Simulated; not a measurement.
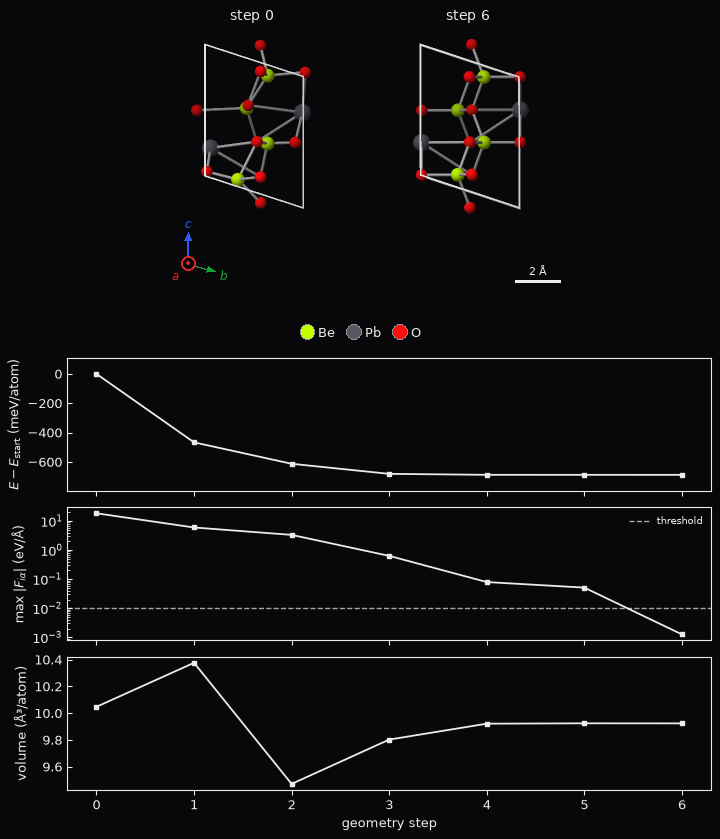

First and last geometry of a relaxation of solid Be2PbO3 (built on the Cu2GeS3-44 type type), with the history of the run. Style: ball-and-stick. Shown: the cell of the calculation, reduced to other axes, along the a axis. Lengths and directions refer to the drawn axes.

Case: shaken.

All numbers below come from DFT, PBEsol, plane waves, PAW.

Input
```yaml
crystal:
  lattice:
    - [-1.4510535743, 4.4477198569, 2.2291756957]
    - [1.4956760549, -4.468671309, 2.3003487494]
    - [2.9725546169, 8.9607171505, -4.5417571134]
  atoms:
    - { symbol: Be, position: [0.4444312524, 0.2159040283, 0.053306508] }
    - { symbol: Be, position: [0.0234295988, 0.1906485733, 0.4013678546] }
    - { symbol: Pb, position: [0.7004826157, 0.0948196099, 0.2254270434] }
    - { symbol: O, position: [0.1661295235, -0.1402965729, 0.1290396862] }
    - { symbol: O, position: [0.6334200922, -0.1191186098, 0.3879560461] }
    - { symbol: O, position: [0.3062886504, 0.3593023815, 0.0365688599] }
    - { symbol: Be, position: [0.3793601405, 0.1927054179, 0.6186265039] }
    - { symbol: Be, position: [0.0468888361, 0.2474117165, 0.918569565] }
    - { symbol: Pb, position: [0.6394215944, 0.0950388119, 0.7232473178] }
    - { symbol: O, position: [0.1294400242, -0.0224796152, 0.6441063311] }
    - { symbol: O, position: [0.686707999, -0.0142085881, 0.9328020051] }
    - { symbol: O, position: [0.177846711, 0.2169228565, 0.478140685] }
kpoints:
  mp_grid: { grid: [8, 8, 8] }
hamiltonian:
  xc: pbesol
scf:
  occupations: { method: fermi_dirac, width: 0.05 }
relax:
  f_tol: 0.01
  cell: {}
  max_steps: 120
```

Did the run converge, and what did it change?

The run was cut off at its time limit before the program reported convergence, but its last step already meets the force threshold: the largest component is 0.0013 eV/Å against 0.01 eV/Å. The pressure is within 0.01 GPa of its target. O12 moves most relative to the cell: 0.45 Å along [0 3 1]. By element the largest moves are O 0.45 Å, Be 0.37 Å, Pb 0.32 Å. The volume changes by −1.2 %, with a 4.530 → 4.492 Å (−0.8 %), b 5.182 → 5.215 Å (+0.6 %), c 5.964 → 5.932 Å (−0.5 %), α 105.8° → 106.5°, β 91.1° → 90.0°, γ 115.0° → 115.5°. Some distances before and after: Be7–O12 2.278 → 1.650 Å, Be7–O10 1.176 → 1.631 Å, Be1–O4 2.063 → 1.631 Å, Be2–O10 2.166 → 1.749 Å. New near contacts form: Be2–O10 (2.17 → 1.75 Å). Bond angles that change, for instance: O6–Be1–O11 140.7° → 105.1°, O4–Be1–O5 85.9° → 105.7°, O5–Be7–O10 123.7° → 105.7°. The space group (tolerance 0.01 Å) goes from P1 (No. 1) to Imm2 (No. 44). The energy falls by 688 meV per atom in 6 geometry steps. Largest force component: 19 eV/Å at the start, 0.0013 eV/Å at the end. Pressure: 24.55 GPa at the start and 0.00 GPa at the end.

Run time: the PBEsol relaxation behind this (12 atoms in its input) was stopped at its time limit after 15 min of wall time on one NVIDIA H100 GPU, with 2 threads of AMD EPYC 7R13 (Zen 3). The host was shared with other jobs. The program was a development build.
